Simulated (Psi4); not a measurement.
Single-point calculation of SOF₂

System: SOF₂, SMILES O=S(F)F.
Method: PBE/6-31G*, RKS (Psi4 1.11).

The geometry comes from this level: PBE0-D4/def2-TZVP.

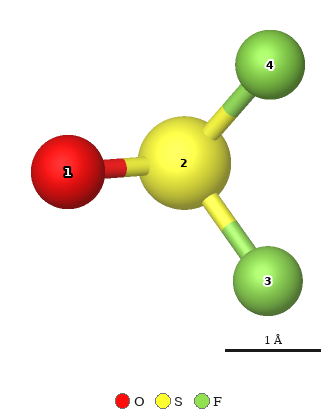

**Figure 1.** The structure as given in the input (ball-and-stick view, seen at a tilt; atoms are numbered from 1 in the order of the input). Bond lengths as drawn: F–S 1.59 Å and O–S 1.42 Å.

**The input (run.py)**
```python
import psi4

psi4.set_memory(1600000000)
psi4.set_num_threads(1)
psi4.core.set_output_file('f2os.out', False)

molecule = psi4.geometry("""
O      0.932400     0.066600    -1.017800
S     -0.151300    -0.426200    -0.245700
F     -1.124400     0.804200     0.000400
F      0.343300    -0.444600     1.263100
symmetry c1
""")

psi4.set_options({
    'basis': '6-31G*',
    'scf_type': 'df',
    'guess': 'modhuckel',
})

result = psi4.energy("pbe")
print(f'total energy {result:.8f} hartree = {result * 27.211386:.5f} eV')
```

Launched with:
```bash
python run.py
```

**What the program printed**
```
=> Loading Basis Set <=

    Name: 6-31G*
    Role: ORBITAL
    Keyword: BASIS

         ---------------------------------------------------------
                                   SCF
                              RKS Reference
                        1 Threads,   1525 MiB Core
         ---------------------------------------------------------

  ==> Geometry <==

    Molecular point group: c1
    Full point group: C1

    Geometry (in Angstrom), charge = 0, multiplicity = 1:

       Center              X                  Y                   Z               Mass
    ------------   -----------------  -----------------  -----------------  -----------------
         O            0.987811337382     0.133249103097    -1.016279829844    15.994914619570
         S           -0.095888662618    -0.359550896903    -0.244179829844    31.972071174400
         F           -1.068988662618     0.870849103097     0.001920170156    18.998403162730
         F            0.398711337382    -0.377950896903     1.264620170156    18.998403162730

  Running in c1 symmetry.

  Rotational constants: A =      0.28509  B =      0.27837  C =      0.16483 [cm^-1]
  Rotational constants: A =   8546.79326  B =   8345.33365  C =   4941.51750 [MHz]
  Nuclear repulsion =  193.929517133174812

  Charge       = 0
  Multiplicity = 1
  Electrons    = 42
  Nalpha       = 21
  Nbeta        = 21

  ==> Algorithm <==

  SCF Algorithm Type is DF.
  DIIS enabled.
  MOM disabled.
  Fractional occupation disabled.
  Guess Type is MODHUCKEL.
  Energy threshold   = 1.00e-06
  Density threshold  = 1.00e-06
  Integral threshold = 1.00e-12

  ==> Primary Basis <==

  Basis Set: 6-31G*
    Blend: 6-31G*
    Number of shells: 26
    Number of basis functions: 64
    Number of Cartesian functions: 64
    Spherical Harmonics?: false
    Max angular momentum: 2

  ==> DFT Potential <==

   => LibXC <=

    Version 7.1.2

   => Composite Functional: PBE <=

    PBE GGA Exchange-Correlation Functional

    Deriv               =              1
    GGA                 =           TRUE
    Meta                =          FALSE

    Exchange Hybrid     =          FALSE
    MP2 Hybrid          =          FALSE

   => Exchange Functionals <=

    1.0000     XC_GGA_X_PBE

   => Correlation Functionals <=

    1.0000     XC_GGA_C_PBE

   => LibXC Density Thresholds  <==

    XC_GGA_C_PBE:  1.00E-12
    XC_GGA_X_PBE:  1.00E-15

   => Molecular Quadrature <=

    Radial Scheme          =       TREUTLER
    Pruning Scheme         =           NONE
    Nuclear Scheme         =       TREUTLER

    Blocking Scheme        =         OCTREE
    BS radius alpha        =              1
    Pruning alpha          =              1
    Radial Points          =             75
    Spherical Points       =            302
    Total Points           =          86341
    Total Blocks           =            701
    Max Points             =            256
    Max Functions          =             63
    Weights Tolerance      =       1.00E-15

   => Loading Basis Set <=

    Name: (6-31G* AUX)
    Role: JKFIT
    Keyword: DF_BASIS_SCF

  ==> Integral Setup <==

  DFHelper Memory: AOs need 0.013 GiB; user supplied 0.977 GiB.
  SCF_SUBTYPE=INCORE selected. In-core MEM_DF algorithm will be used.
  Using in-core AOs.

  ==> MemDFJK: Density-Fitted J/K Matrices <==

    J tasked:                   Yes
    K tasked:                    No
    wK tasked:                   No
    Memory [MiB]:              1000
    Algorithm:                 Core
    Schwarz Cutoff:           1E-12
    Mask sparsity (%):       0.2930
    Fitting Condition:        1E-10

   => Auxiliary Basis Set <=

  Basis Set: (6-31G* AUX)
    Blend: CC-PVDZ-JKFIT
    Number of shells: 108
    Number of basis functions: 373
    Number of Cartesian functions: 373
    Spherical Harmonics?: false
    Max angular momentum: 3

  Cached 100.0% of DFT collocation blocks in 0.140 [GiB].

  Minimum eigenvalue in the overlap matrix is 4.6671695786E-03.
  Reciprocal condition number of the overlap matrix is 8.6278614097E-04.
    Using symmetric orthogonalization.

  ==> Pre-Iterations <==

   -------------------------------------------------------
    Irrep   Nso     Nmo     Nalpha   Nbeta   Ndocc  Nsocc
   -------------------------------------------------------
     A         64      64      21      21      21       0
   -------------------------------------------------------
    Total      64      64      21      21      21       0
   -------------------------------------------------------

  ==> Iterations <==

                           Total Energy        Delta E     RMS |[F,P]|

   @DF-RKS iter   1:  -671.61424773011424   -6.71614e+02   2.68025e-02 ADIIS/DIIS
   @DF-RKS iter   2:  -670.01910383876634    1.59514e+00   3.90689e-02 ADIIS/DIIS
   @DF-RKS iter   3:  -672.30288666909212   -2.28378e+00   1.37296e-02 ADIIS/DIIS
   @DF-RKS iter   4:  -672.35031618138407   -4.74295e-02   1.28788e-02 ADIIS/DIIS
   @DF-RKS iter   5:  -672.59150461327260   -2.41188e-01   3.86293e-03 ADIIS/DIIS
   @DF-RKS iter   6:  -672.61126224211944   -1.97576e-02   7.46611e-04 ADIIS/DIIS
   @DF-RKS iter   7:  -672.61200369085861   -7.41449e-04   1.09859e-04 ADIIS/DIIS
   @DF-RKS iter   8:  -672.61202453342526   -2.08426e-05   1.41278e-05 DIIS
   @DF-RKS iter   9:  -672.61202490411642   -3.70691e-07   3.22652e-06 DIIS
   @DF-RKS iter  10:  -672.61202491566394   -1.15475e-08   2.09698e-06 DIIS
   @DF-RKS iter  11:  -672.61202492171435   -6.05041e-09   3.27681e-07 DIIS
  Energy and wave function converged.

  ==> Post-Iterations <==

   Electrons on quadrature grid:
      Ntotal   =   41.9999521725 ; deviation = -4.783e-05

    Orbital Energies [Eh]
    ---------------------

    Doubly Occupied:

       1A    -88.293931     2A    -24.317770     3A    -24.317754
       4A    -18.814503     5A     -7.877262     6A     -5.901598
       7A     -5.900852     8A     -5.891405     9A     -1.184229
      10A     -1.123380    11A     -1.009116    12A     -0.648702
      13A     -0.527165    14A     -0.490012    15A     -0.459607
      16A     -0.410339    17A     -0.396845    18A     -0.376057
      19A     -0.346088    20A     -0.324761    21A     -0.281189

    Virtual:

      22A     -0.061211    23A     -0.017081    24A      0.056522
      25A      0.226168    26A      0.276122    27A      0.276586
      28A      0.341329    29A      0.537636    30A      0.576024
      31A      0.624537    32A      0.745684    33A      0.783990
      34A      0.901051    35A      0.904162    36A      1.049341
      37A      1.081879    38A      1.085835    39A      1.112499
      40A      1.166827    41A      1.242458    42A      1.261442
      43A      1.269472    44A      1.450582    45A      1.659659
      46A      1.688795    47A      1.693978    48A      1.719518
      49A      1.731326    50A      1.738495    51A      1.771270
      52A      1.792871    53A      1.817147    54A      1.867679
      55A      1.940904    56A      2.060724    57A      2.099625
      58A      2.461087    59A      2.679849    60A      2.731369
      61A      3.540007    62A      3.757260    63A      3.880262
      64A      4.322024

    Final Occupation by Irrep:
              A
    DOCC [    21 ]
    NA   [    21 ]
    NB   [    21 ]

  @DF-RKS Final Energy:  -672.61202492171435

   => Energetics <=

    Nuclear Repulsion Energy =            193.9295171331748122
    One-Electron Energy =               -1316.3530687826196299
    Two-Electron Energy =                 504.6345496648958715
    DFT Exchange-Correlation Energy =     -54.8230229371654545
    Empirical Dispersion Energy =           0.0000000000000000
    VV10 Nonlocal Energy =                  0.0000000000000000
    Total Energy =                       -672.6120249217143510

Computation Completed

Properties will be evaluated at   0.000000,   0.000000,   0.000000 [a0]

Properties computed using the SCF density matrix

 Multipole Moments:

 ------------------------------------------------------------------------------------
     Multipole            Electronic (a.u.)      Nuclear  (a.u.)        Total (a.u.)
 ------------------------------------------------------------------------------------

 L = 1.  Multiply by 2.5417464519 to convert [e a0] to [Debye]
 Dipole X            :         -1.0476707            0.6345250           -0.4131457
 Dipole Y            :          0.0552474           -0.4738255           -0.4185781
 Dipole Z            :          1.2721886           -1.2061231            0.0660655
 Magnitude           :                                                    0.5918291

 ------------------------------------------------------------------------------------

	total time  =          3 seconds =       0.05 minutes
```

**Standard output**
```
total energy -672.61202492 hartree = -18302.70544 eV
```

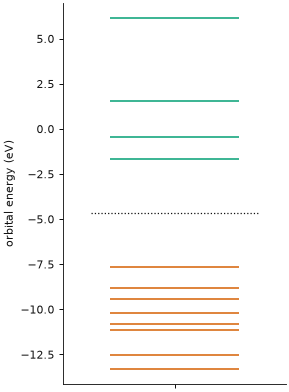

**Figure 2.** Orbital energies near the frontier; the dotted line parts filled from empty levels, and levels within 0.02 eV of each other stand side by side. Highest filled −7.65 eV, lowest empty −1.67 eV, 5.98 eV apart.

**Key numbers**

| quantity | value |
| --- | --- |
| outcome | converged |
| total energy | −672.612025 hartree |
| basis functions | 64 |
| HOMO | −7.65 eV |
| LUMO | −1.67 eV |
| dipole moment | 1.50 D |
| hardware | 1 thread of AMD EPYC (Zen 3), 24 GiB of memory available, shared host |
| wall time | 3.9 s |
| peak memory | 0.35 GiB |
